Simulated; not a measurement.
**FGeHO: density, localisation and related maps**

The calculation's input:

```
crystal:
  periodic: [false, false, false]
  atoms:
    - { symbol: O, position_ang: [-0.8416, 0.3042, -0.6024] }
    - { symbol: Ge, position_ang: [-0.2435, -0.4608, 0.843] }
    - { symbol: F, position_ang: [1.3531, -1.0348, 0.5039] }
    - { symbol: H, position_ang: [-1.22774, 0.07102, 1.88671] }
basis:
  gaussian: { orbitals: def2-SVP }
hamiltonian:
  xc: pbe0
relax:
  f_tol: 0.02
  max_steps: 50
output:
  orbitals: {}
```

Launched as:

```sh
dft run input.yaml --threads 1 --pin off --max-ram 2048MiB --backend cpu --events-out ev --progress --plain --runs-dir out
```

The fields are those of the relaxed geometry.

Method: RKS PBE0/def2-SVP.

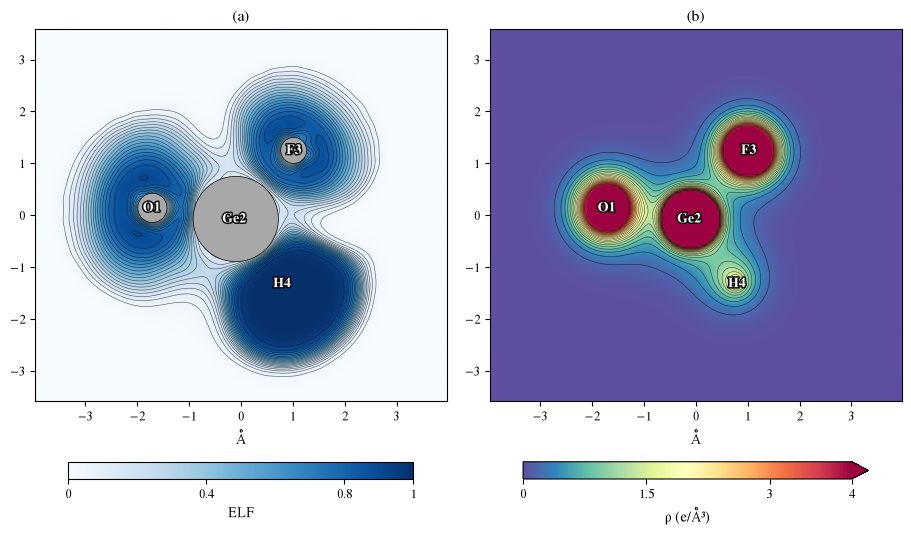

Figure 1. (a) electron localisation function; (b) electron density on the molecular plane. Grey discs cover the atomic cores in the ELF map.

### What do the fields say about this system?

The section cuts through O, Ge, F and H sites. Ge–O (1.62 Å): ρ at the midpoint is about 1.4 e/Å³; the ELF peaks at about 0.75 in the valence shell of O, 0.5 Å from its nucleus, and is about 0.35 at the midpoint. Ge–F (1.73 Å): ρ is about 0.94 e/Å³ halfway; the ELF peaks at about 0.80 in the valence shell of F, 0.5 Å from its nucleus, and is about 0.25 at the midpoint. Ge–H (1.53 Å): ρ is about 1.1 e/Å³ halfway; the ELF climbs to about 1 towards the hydrogen. The ELF also peaks beside O1 and F3, away from the bonds: lone-pair regions.

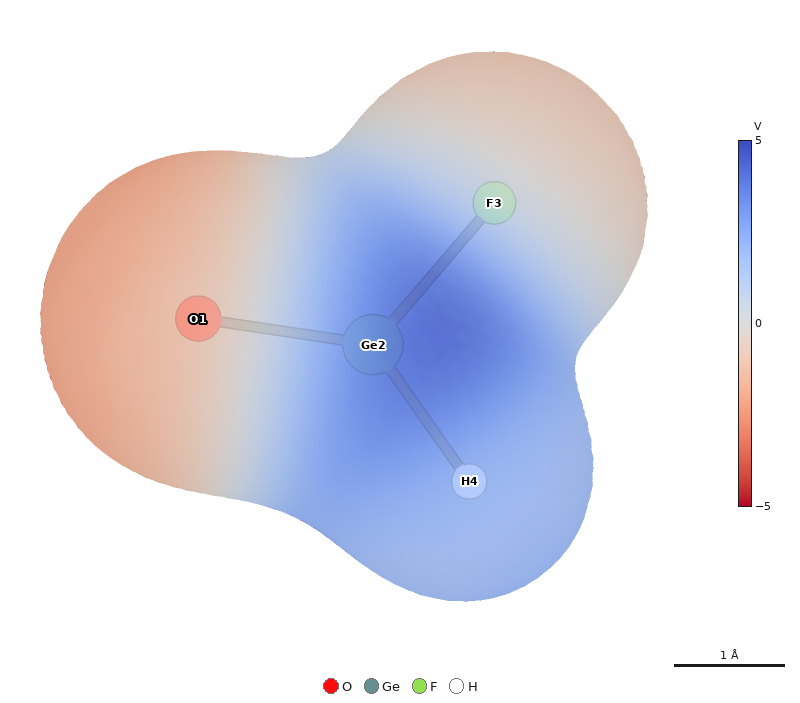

Figure 2. The molecular electrostatic potential painted on the density surface at 0.004 e/bohr³, seen across its widest extent; red is negative and blue positive.

### Where is the surface potential most negative and most positive?

The most negative region (about −2.0 V, or −46 kcal/mol for a unit charge) lies over O1, the most positive (about +4.2 V, or +97 kcal/mol for a unit charge) over Ge2. O1 is a likely acceptor of a hydrogen bond.

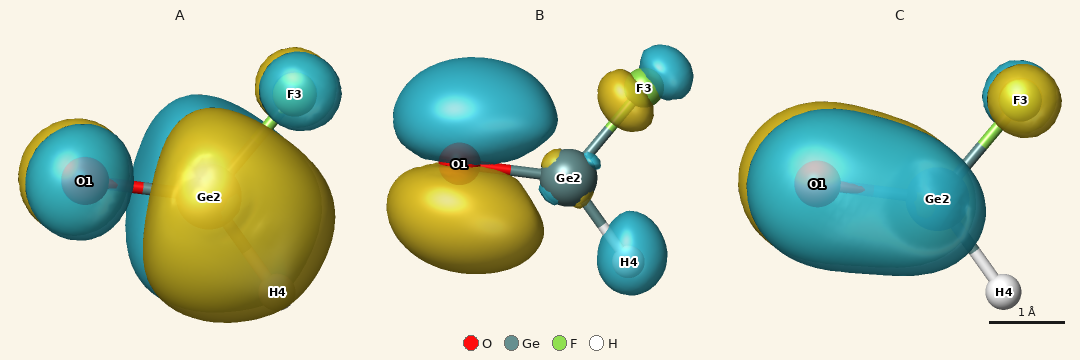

Figure 3. Three frontier orbitals at ±0.1 Å⁻³ᐟ² (yellow and cyan are the two phases), in no order.

### Which picture is the HOMO−1, the HOMO and the LUMO?

C is the HOMO−1 (−8.97 eV). It lies mainly on O1 (about 70 %) and Ge2 (about 25 %); it changes sign across the molecular plane (π type); π-bonding across O1–Ge2. B is the HOMO (−8.51 eV). It lies mainly on O1 (about 80 %) and Ge2 (about 15 %); it is symmetric in the molecular plane (an in-plane orbital: σ, lone-pair or in-plane π type); largely a lone pair of O1. A is the LUMO (−1.97 eV). By Hirshfeld shares it lies mainly on Ge2 (about 70 %), O1 (about 20 %) and F3 (about 5 %); it changes sign across the molecular plane (π type).

### What is the HOMO–LUMO gap?

6.54 eV between the orbital energies.

The PBE0/def2-SVP relaxation behind this (4 atoms in its input) needed 11 s (wall time) on one thread of Arm Neoverse V2, with a peak memory of 0.13 GiB. The host was shared, and the program was a development build.
